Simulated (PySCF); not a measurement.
**C$_{5}$H$_{12}$SSi (SMILES C=CSCCC[SiH3]): density, localisation and related maps**

```tsv
atom	x (Å)	y (Å)	z (Å)
C	-3.6818	0.5820	-0.0026
C	-3.4017	-0.6870	0.2460
S	-1.8330	-1.4386	0.4110
C	-0.6719	-0.0501	0.1515
C	0.7594	-0.5451	0.2918
C	1.7599	0.5837	0.0669
Si	3.5689	0.0069	0.2051
H	-4.7046	0.9076	-0.0756
H	-2.9296	1.3378	-0.1415
H	-4.1768	-1.4262	0.3798
H	-0.8500	0.3487	-0.8484
H	-0.8971	0.7126	0.8984
H	0.9320	-1.3457	-0.4307
H	0.8934	-0.9676	1.2897
H	1.5671	1.3791	0.7903
H	1.5875	1.0184	-0.9202
H	4.4428	1.1609	-0.0105
H	3.8004	-0.5563	1.5357
H	3.8255	-1.0119	-0.8138
```

Geometry: GFN2-xTB.

All numbers below come from B3LYP/def2-SVPD, SCF density, gas phase in PySCF.

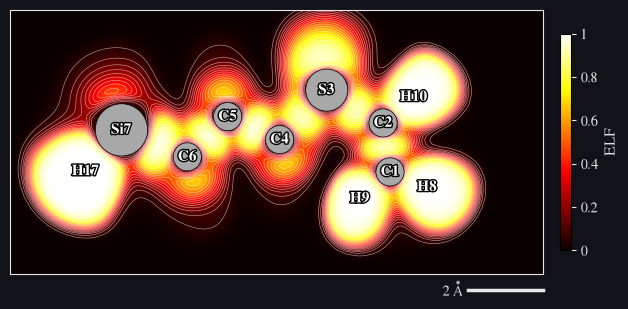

Figure 1. ELF on the plane of atoms S3, C4 and C5. Grey discs cover the atomic cores.

**Interpret the plot.**

The section cuts through C, S, Si and H sites.
C–C (1.32 Å): the ELF peaks at about 0.90 between the atoms: a multiple bond.
C–S (1.75 Å): the ELF peaks at about 0.95 between the atoms: localised, covalent bonding.
C–Si (1.90 Å): the ELF peaks at about 0.95 between the atoms, as expected for a covalent bond.
C–H (1.08 Å): the ELF climbs to about 1 towards the hydrogen, as it does in any bond to H; a covalent bond by its length.
C–C (1.52 Å): the ELF peaks at about 0.95 between the atoms: a shared electron pair.
The ELF also peaks beside S3, away from the bonds: lone-pair regions.

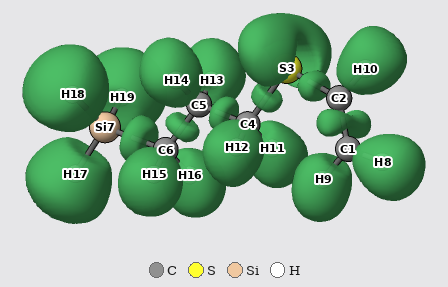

Figure 2. Isosurface of the electron localisation function at 0.8 (green), seen at a tilt. Core shells and regions of very low density are left out.

**Where are the electrons localised?**

At this value the surface marks out three regions between bonded C–C atoms (shared pairs), two regions between bonded C–S atoms (shared pairs), one region between bonded C–Si atoms (shared pairs), twelve regions around hydrogen nuclei and one lobe on S, pointing away from the bonds (lone pairs, which may merge into one lobe).

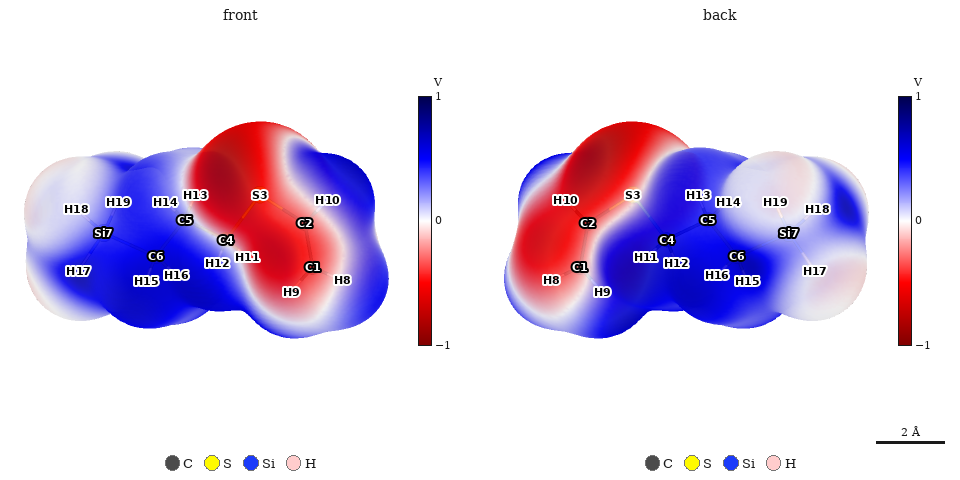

Figure 3. The molecular electrostatic potential painted on the density surface at 0.001 e/bohr³, seen from the front and from behind; red is negative and blue positive.

**Which sites attract a positive test charge, and which a negative one?**

A positive charge is drawn to the negative regions and a negative charge to the positive ones. The most negative region (about −0.8 V) lies over S3, the most positive (about +0.7 V) over the H and Si atoms.

**What dipole moment does the calculation give?**

Its dipole moment is 1.28 D.

The TDDFT B3LYP/def2-SVPD run behind this (19 atoms in its input) took 60 s of wall time on one thread of Arm Neoverse V2, with a peak memory of 0.97 GiB. The host was shared, so the time is rough.
